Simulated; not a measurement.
# CH₃ClGe (SMILES [CH3][Ge][Cl]): what the fields show

```yaml
atoms:
  - { symbol: C, position_ang: [-0.0687, -0.6607, -0.1537] }
  - { symbol: Cl, position_ang: [1.3461, 2.0765, 0.3281] }
  - { symbol: Ge, position_ang: [-0.2580, 0.8122, 1.1653] }
  - { symbol: H, position_ang: [0.9582, -1.0621, -0.1158] }
  - { symbol: H, position_ang: [-0.2216, -0.2669, -1.1728] }
  - { symbol: H, position_ang: [-0.7863, -1.4736, 0.0356] }
```

Geometry: PBE0-D3(BJ)/def2-SVP.

Method: isolated molecule in a Gaussian basis; Kohn-Sham density functional theory, functional PBE0.

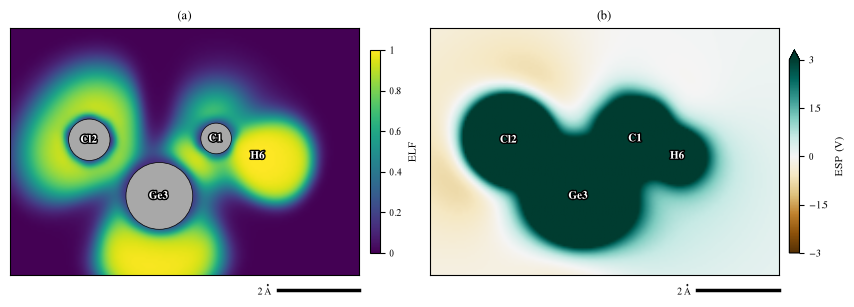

Figure 1. (a) ELF; (b) electrostatic potential on the plane of atoms C1, Ge3 and Cl2. Grey discs cover the atomic cores in the ELF map.

**Read the bonding off the picture.**

- Atoms in the plane: C, Cl, Ge and H.
- C–Ge (1.99 Å): the ELF peaks at about 0.90 in the valence shell of C, 0.7 Å from its nucleus, and is about 0.70 at the midpoint.
- Ge–Cl (2.21 Å): the ELF peaks at about 0.85 in the valence shell of Cl, 0.8 Å from its nucleus, and is about 0.65 at the midpoint.
- C–H (1.10 Å): the ELF climbs to about 1 towards the hydrogen, as it does in any bond to H: a covalent bond by its length.
- The ELF also peaks beside Cl2, away from the bonds: lone-pair regions.
- In this plane, outside the dense part of the molecule, the potential is most negative (−0.8 V) near Cl2.

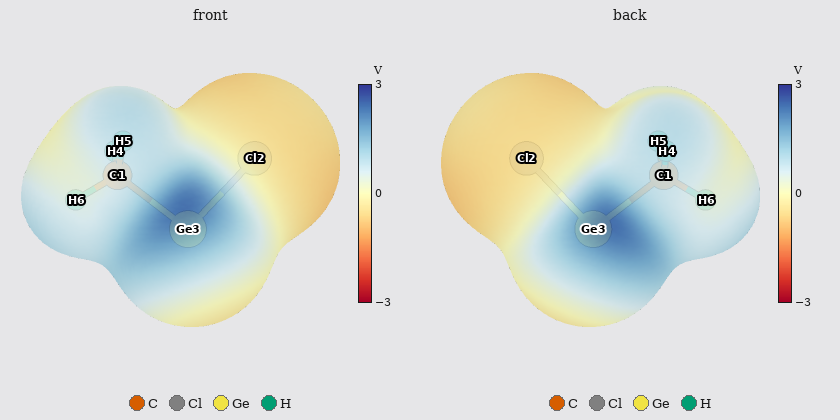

Figure 2. The molecular electrostatic potential painted on the density surface at 0.002 e/bohr³, seen from the front and from behind; red is negative and blue positive.

**Where is the surface potential most negative and most positive?**

The most negative region (about −0.8 V) lies over Cl2, the most positive (about +2.4 V) over Ge3.

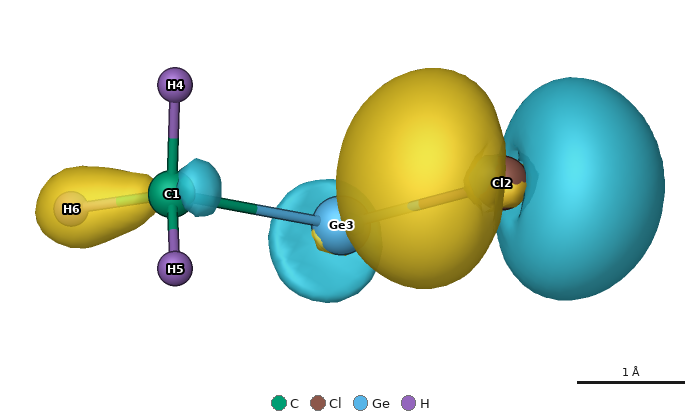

Figure 3. The HOMO−1 at ±0.15 Å⁻³ᐟ² (yellow and cyan are the two phases), seen from one side.

**Describe this orbital and give its energy.**

Its weight (Hirshfeld) is mainly on Cl2 (about 80 %) and Ge3 (about 15 %); largely a lone pair of Cl2. Its energy is −8.98 eV.

Run time: the run behind this (6 atoms in its input) took 4.2 s (wall time) on 2 threads of Arm Neoverse V1. Command: `dft run input.yaml --threads 2 --pin off --max-ram 4350MiB --events-out events.jsonl --progress --plain --runs-dir runs`. The host was shared, and the program was a development build.
